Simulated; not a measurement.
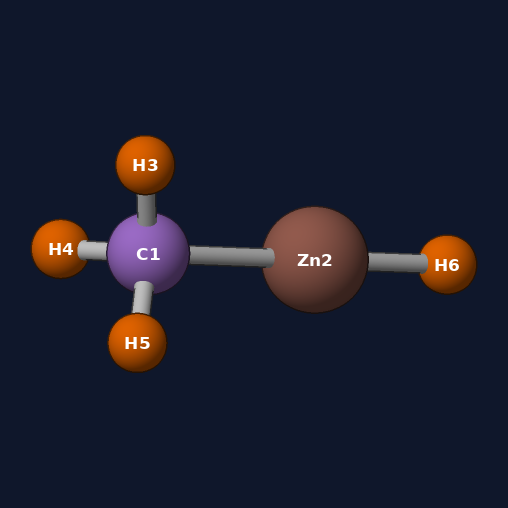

The questions are on Mulliken charges. Computed geometry: PBE0-D4/def2-TZVP optimisation. Method: RKS PBE0-D4/def2-TZVP.

Question: Which atom carries the highest charge (most positive or least negative)?

Answer: Zn2 (0.27 e).

Question: And the lowest?

Answer: C1 (−0.61 e).

Give the Mulliken charges atom by atom.

```json
{"atom": "C1", "value (e)": "−0.61"}
{"atom": "Zn2", "value (e)": "0.27"}
{"atom": "H3", "value (e)": "0.13"}
{"atom": "H4", "value (e)": "0.13"}
{"atom": "H5", "value (e)": "0.13"}
{"atom": "H6", "value (e)": "−0.07"}
```

Mulliken values depend strongly on the basis set and can even reverse the polarity of a bond.

Timing: the PBE0-D4/def2-TZVP relaxation behind this (6 atoms in its input) needed 3.7 s on 4 threads of Arm Neoverse V2. The host was shared, and the program was a development build.
